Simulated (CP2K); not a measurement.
# BSiH4O2F (SMILES O[SiH2]B(O)F): BLYP-D3(BJ)/DZVP-MOLOPT-SR-GTH (core potential)

What is the energy change on altering one bond length of BSiH4O2F at BLYP-D3(BJ)/DZVP-MOLOPT-SR-GTH (core potential)? 

The results are computed with CP2K 2026.2.

1 further run of the same task is left out (set aside as unsound or not needed).

### Step 1. The molecule

The species is BSiH4O2F (9 atoms), meant as a singlet with charge 0. As SMILES, `O[SiH2]B(O)F`. The shape is that of a PBE0-D4/def2-TZVP optimisation. This is one conformer, not always the lowest.

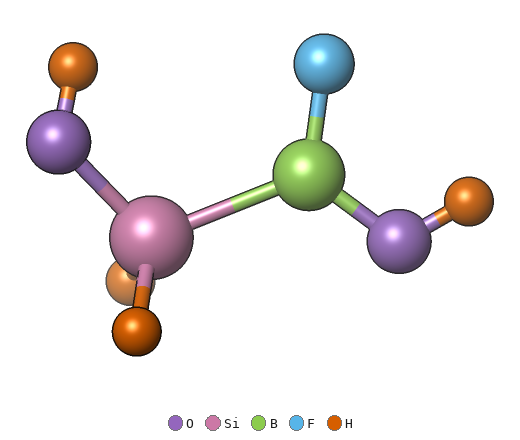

Viewed from a chosen angle; oxygen purple, silicon pink, boron green, fluorine blue, hydrogen orange.

### Step 2. The energy at BLYP-D3(BJ)/DZVP-MOLOPT-SR-GTH (core potential)

Contents of qs.inp:

```
&FORCE_EVAL
 METHOD QS
 &DFT
  BASIS_SET_FILE_NAME BASIS_MOLOPT
  POTENTIAL_FILE_NAME GTH_POTENTIALS
  &QS
   METHOD GPW
   EPS_DEFAULT 1.0E-10
  &END QS
  ! plane-wave cutoff in Ry
  &MGRID
   CUTOFF 400
   REL_CUTOFF 50
   NGRIDS 4
  &END MGRID
  &POISSON
   PERIODIC NONE
   POISSON_SOLVER MULTIPOLE
  &END POISSON
  ! self-consistent field
  &SCF
   SCF_GUESS ATOMIC
   EPS_SCF 1.0E-06
   MAX_SCF 150
   ADDED_MOS 3
   &DIAGONALIZATION
    ALGORITHM STANDARD
   &END DIAGONALIZATION
   &MIXING
    METHOD BROYDEN_MIXING
    ALPHA 0.3
    NBUFFER 8
   &END MIXING
  &END SCF
  &XC
   &XC_FUNCTIONAL BLYP
   &END XC_FUNCTIONAL
   &VDW_POTENTIAL
    POTENTIAL_TYPE PAIR_POTENTIAL
    &PAIR_POTENTIAL
     TYPE DFTD3(BJ)
     PARAMETER_FILE_NAME dftd3.dat
     REFERENCE_FUNCTIONAL BLYP
     R_CUTOFF 15
    &END PAIR_POTENTIAL
   &END VDW_POTENTIAL
  &END XC
  ! extra output
  &PRINT
   &MOMENTS
    PERIODIC F
    REFERENCE COM
    MAX_MOMENT 1
   &END MOMENTS
   &MO ON
    ENERGIES T
    OCCUPATION_NUMBERS T
    NDIGITS 6
    &EACH
     QS_SCF 0
    &END EACH
    ADD_LAST NUMERIC
   &END MO
   &HIRSHFELD OFF
   &END HIRSHFELD
  &END PRINT
 &END DFT
 &SUBSYS
  ! box in angstrom
  &CELL
   ABC 10.8 10 11.4
   PERIODIC NONE
  &END CELL
  &COORD
   O      1.152500     0.650100     1.703000
   Si     0.837600    -0.439800     0.500200
   B     -0.701500     0.194000    -0.670900
   O     -0.968000    -0.381600    -1.859000
   F     -1.488500     1.196900    -0.250400
   H      0.401000     1.098100     2.092900
   H      2.093300    -0.579800    -0.278100
   H      0.493300    -1.781600     1.056300
   H     -1.731300    -0.002600    -2.311100
  &END COORD
  &TOPOLOGY
   &CENTER_COORDINATES
   &END CENTER_COORDINATES
  &END TOPOLOGY
  &KIND O
   BASIS_SET DZVP-MOLOPT-SR-GTH-q6
   POTENTIAL GTH-BLYP-q6
  &END KIND
  &KIND Si
   BASIS_SET DZVP-MOLOPT-SR-GTH-q4
   POTENTIAL GTH-BLYP-q4
  &END KIND
  &KIND B
   BASIS_SET DZVP-MOLOPT-SR-GTH-q3
   POTENTIAL GTH-BLYP-q3
  &END KIND
  &KIND F
   BASIS_SET DZVP-MOLOPT-SR-GTH-q7
   POTENTIAL GTH-BLYP-q7
  &END KIND
  &KIND H
   BASIS_SET DZVP-MOLOPT-SR-GTH-q1
   POTENTIAL GTH-BLYP-q1
  &END KIND
 &END SUBSYS
&END FORCE_EVAL
&GLOBAL
 PROJECT qs
 RUN_TYPE ENERGY
 PRINT_LEVEL MEDIUM
&END GLOBAL
```

On the command line:

```bash
OMP_NUM_THREADS=1 cp2k.psmp qs.inp > qs.out
```

The program printed:

```text
CP2K| version string:                                       CP2K version 2026.2
[...]
 GLOBAL| Method name                                                        CP2K
[...]
 GLOBAL| Run type                                                         ENERGY
[...]
 DFT| Spin restricted Kohn-Sham (RKS) calculation                            RKS
 DFT| Multiplicity                                                             1
[...]
 DFT| Charge                                                                   0
[...]
 FUNCTIONAL| BECKE88:
 FUNCTIONAL| LYP:
[...]
 QS| Method:                                                                 GPW
[...]
 QS| Density cutoff [a.u.]:                                                200.0
[...]
 QS| Relative density cutoff [a.u.]:                                        25.0
[...]
                             - Atoms:                                          9
[...]
                             - Spherical basis functions:                     85
[...]
 Number of electrons:                                                         30
[...]
     1 NoMix/Diag. 0.30E+00    1.8     1.23384041       -64.8750884141 -6.49E+01
[...]
    54 Broy./Diag. 0.30E+00    2.4     0.00000069       -65.4821452118 -2.41E-06
  *** SCF run converged in    54 steps ***
[...]
  Overlap energy of the core charge distribution:               0.00000221163344
  Self energy of the core charge distribution:               -169.96615691517050
  Core Hamiltonian energy:                                     48.50584151130263
  Hartree energy:                                              71.38504492911538
  Exchange-correlation energy:                                -15.39485026775005
  Dispersion energy:                                           -0.01202668096579
  Total energy:                                               -65.48214521183489
[...]
                     Mulliken Population Analysis
 #  Atom  Element  Kind  Atomic population                           Net charge
       1     O        1          6.399591                             -0.399591
       2     Si       2          3.842456                              0.157544
       3     B        3          2.718454                              0.281546
       4     O        1          6.185038                             -0.185038
       5     F        4          7.217732                             -0.217732
       6     H        5          0.855739                              0.144261
       7     H        5          0.964043                              0.035957
       8     H        5          0.967492                              0.032508
       9     H        5          0.849455                              0.150545
 # Total charge                             30.000000                 -0.000000
[...]
  Dipole moment [Debye]
    X= -0.1967804E+01 Y=  0.2720391E+00 Z= -0.8271738E+00  Total=      2.1518538
 ENERGY| Total FORCE_EVAL ( QS ) energy [hartree]            -65.482145211834890
[...]
```

Run time: 2.2 min. Hardware: 1 thread of Intel Xeon at 2.80GHz (Skylake/Cascade Lake), shared host; peak memory 1.8 GiB.

### Step 3. The distorted shape

Contents of molecule.xyz:

```xyz
9

O      1.922059     0.333196     2.288557
Si     1.607159    -0.756704     1.085757
B     -0.701500     0.194000    -0.670900
O     -0.968000    -0.381600    -1.859000
F     -1.488500     1.196900    -0.250400
H      1.170559     0.781196     2.678457
H      2.862859    -0.896704     0.307457
H      1.262859    -2.098504     1.641857
H     -1.731300    -0.002600    -2.311100
```

Contents of gas.inp:

```
&GLOBAL
  PROJECT gas
  RUN_TYPE ENERGY
  PRINT_LEVEL MEDIUM
&END GLOBAL

&FORCE_EVAL
  METHOD QS
  &DFT
    BASIS_SET_FILE_NAME BASIS_MOLOPT
    POTENTIAL_FILE_NAME GTH_POTENTIALS
    &QS
      METHOD GPW
      EPS_DEFAULT 1.0E-10
    &END QS
    &MGRID
      CUTOFF 400
      REL_CUTOFF 50
      NGRIDS 4
    &END MGRID
    &POISSON
      PERIODIC NONE
      POISSON_SOLVER MULTIPOLE
    &END POISSON
    &SCF
      SCF_GUESS ATOMIC
      EPS_SCF 1.0E-06
      MAX_SCF 50
      &OT
        MINIMIZER CG
        PRECONDITIONER FULL_ALL
      &END OT
      &OUTER_SCF
        EPS_SCF 1.0E-06
        MAX_SCF 5
      &END OUTER_SCF
    &END SCF
    # functional
    &XC
      &XC_FUNCTIONAL BLYP
      &END XC_FUNCTIONAL
      &VDW_POTENTIAL
        POTENTIAL_TYPE PAIR_POTENTIAL
        &PAIR_POTENTIAL
          TYPE DFTD3(BJ)
          PARAMETER_FILE_NAME dftd3.dat
          REFERENCE_FUNCTIONAL BLYP
          R_CUTOFF 15
        &END PAIR_POTENTIAL
      &END VDW_POTENTIAL
    &END XC
    # extra output
    &PRINT
      &MOMENTS
        PERIODIC F
        REFERENCE COM
        MAX_MOMENT 1
      &END MOMENTS
      &MO_CUBES
        NLUMO 5
        NHOMO -1
        WRITE_CUBE F
      &END MO_CUBES
      &HIRSHFELD OFF
      &END HIRSHFELD
    &END PRINT
  &END DFT
  # structure
  &SUBSYS
    &CELL
      ABC 11.6 10.3 12
      PERIODIC NONE
    &END CELL
    &TOPOLOGY
      COORD_FILE_NAME molecule.xyz
      COORD_FILE_FORMAT XYZ
      &CENTER_COORDINATES
      &END CENTER_COORDINATES
    &END TOPOLOGY
    &KIND O
      BASIS_SET DZVP-MOLOPT-SR-GTH-q6
      POTENTIAL GTH-BLYP-q6
    &END KIND
    &KIND Si
      BASIS_SET DZVP-MOLOPT-SR-GTH-q4
      POTENTIAL GTH-BLYP-q4
    &END KIND
    &KIND B
      BASIS_SET DZVP-MOLOPT-SR-GTH-q3
      POTENTIAL GTH-BLYP-q3
    &END KIND
    &KIND F
      BASIS_SET DZVP-MOLOPT-SR-GTH-q7
      POTENTIAL GTH-BLYP-q7
    &END KIND
    &KIND H
      BASIS_SET DZVP-MOLOPT-SR-GTH-q1
      POTENTIAL GTH-BLYP-q1
    &END KIND
  &END SUBSYS
&END FORCE_EVAL
```

On the command line:

```bash
OMP_NUM_THREADS=1 cp2k.psmp -i gas.inp -o gas.out
```

The program printed:

```text
CP2K| version string:                                       CP2K version 2026.2
[...]
 GLOBAL| Method name                                                        CP2K
[...]
 GLOBAL| Run type                                                         ENERGY
[...]
 DFT| Spin restricted Kohn-Sham (RKS) calculation                            RKS
 DFT| Multiplicity                                                             1
[...]
 DFT| Charge                                                                   0
[...]
 FUNCTIONAL| BECKE88:
 FUNCTIONAL| LYP:
[...]
 QS| Method:                                                                 GPW
[...]
 QS| Density cutoff [a.u.]:                                                200.0
[...]
 QS| Relative density cutoff [a.u.]:                                        25.0
[...]
                             - Atoms:                                          9
[...]
                             - Spherical basis functions:                     85
[...]
 Number of electrons:                                                         30
[...]
     1 OT CG       0.15E+00    1.8     0.16211584       -63.2214102289 -6.32E+01
[...]
    24 OT CG       0.99E-01    2.0     0.00000056       -65.4061012195 -7.39E-11
  *** SCF run converged in    24 steps ***
[...]
  Overlap energy of the core charge distribution:               0.00000221066529
  Self energy of the core charge distribution:               -169.96615691517050
  Core Hamiltonian energy:                                     48.22218669505605
  Hartree energy:                                              71.61765872940997
  Exchange-correlation energy:                                -15.26844796914375
  Dispersion energy:                                           -0.01134397028013
  Total energy:                                               -65.40610121946308
[...]
                     Mulliken Population Analysis
 #  Atom  Element  Kind  Atomic population                           Net charge
       1     O        1          6.368738                             -0.368738
       2     Si       2          3.798651                              0.201349
       3     B        3          2.860178                              0.139822
       4     O        1          6.158693                             -0.158693
       5     F        4          7.191904                             -0.191904
       6     H        5          0.849362                              0.150638
       7     H        5          0.961575                              0.038425
       8     H        5          0.963625                              0.036375
       9     H        5          0.847273                              0.152727
 # Total charge                             30.000000                  0.000000
[...]
  Dipole moment [Debye]
    X= -0.1595728E+01 Y=  0.2007257E+00 Z= -0.4113205E+00  Total=      1.6600674
[...]
 WARNING : did not converge in ot_eigensolver
 number of iterations          299  exceeded maximum
 current gradient / target gradient   3.6969270757659963E-005  /    1.0000000000000001E-005
[...]
 HOMO - LUMO gap [eV] :    3.363553
 ENERGY| Total FORCE_EVAL ( QS ) energy [hartree]            -65.406101219463082
[...]
```

Run time: 78 s. Hardware: 1 thread of Intel Xeon at 2.80GHz (Skylake/Cascade Lake), shared host; peak memory 1.1 GiB.

### Step 4. Outcome

At BLYP-D3(BJ)/DZVP-MOLOPT-SR-GTH (core potential):

| quantity | value |
| --- | --- |
| first shape: total energy | -65.48215 Eh |
| first shape: dipole moment | 2.15 D |
| first shape: HOMO energy | -6.69 eV |
| first shape: LUMO energy | -1.19 eV |
| first shape: HOMO–LUMO gap | 5.50 eV |
| first shape: dispersion energy | -31.58 kJ/mol |
| distorted shape: total energy | -65.40610 Eh |
| distorted shape: dipole moment | 1.66 D |
| distorted shape: HOMO energy | -5.37 eV |
| distorted shape: LUMO energy | -2.01 eV |
| distorted shape: HOMO–LUMO gap | 3.36 eV |
| distorted shape: dispersion energy | -29.78 kJ/mol |
| energy change with the Si2–B3 bond stretched from 2.035 to 3.053 Å | 2.069 eV |

What this shows: With the Si2–B3 bond stretched from 2.035 to 3.053 Å the energy rises by 2.07 eV (200 kJ/mol). The first shape isn't relaxed at this level, so the change isn't measured from a minimum.
